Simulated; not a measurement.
# States layer by layer in six layers of 1T-PtSe₂

The density of states of six layers of 1T-PtSe₂, projected onto the atoms of each layer (PBE-D3(BJ), 12 × 12 k-points in the plane). Symbols along the top name the layers, the dashed line is the Fermi level. The brightest or darkest 1 % of values share one colour.

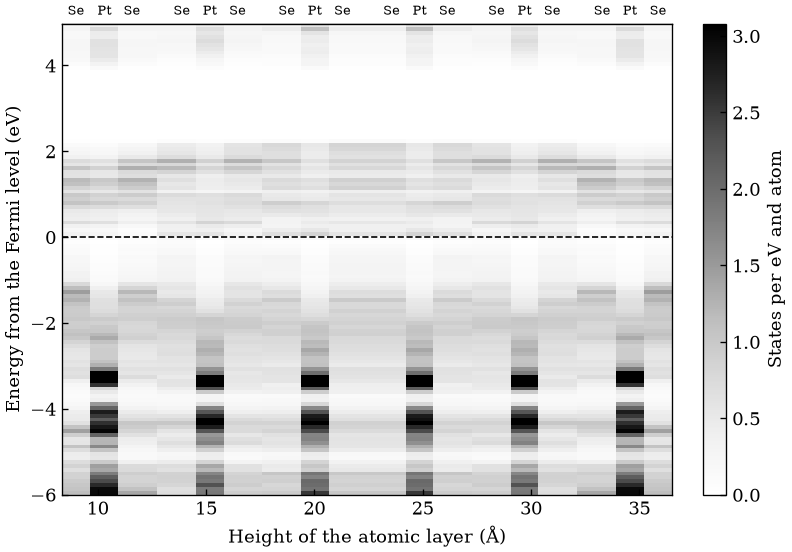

Within 1 eV of the Fermi level the Se layers at 9.0, 16.5, 28.4 and 35.9 Å have the most states, 0.40 per eV and atom, and several layers, among them the Se one at 11.6 Å, the fewest, 0.30. Spin–orbit coupling is left out.

Values given without a source come from calculations.

Run time: 7 min on 4 threads of Arm Neoverse N1, shared host (SCF, bands and DOS, PBE-D3(BJ), PtSe2, 18 atoms, k-mesh 12×12×1, cutoff 420 eV).
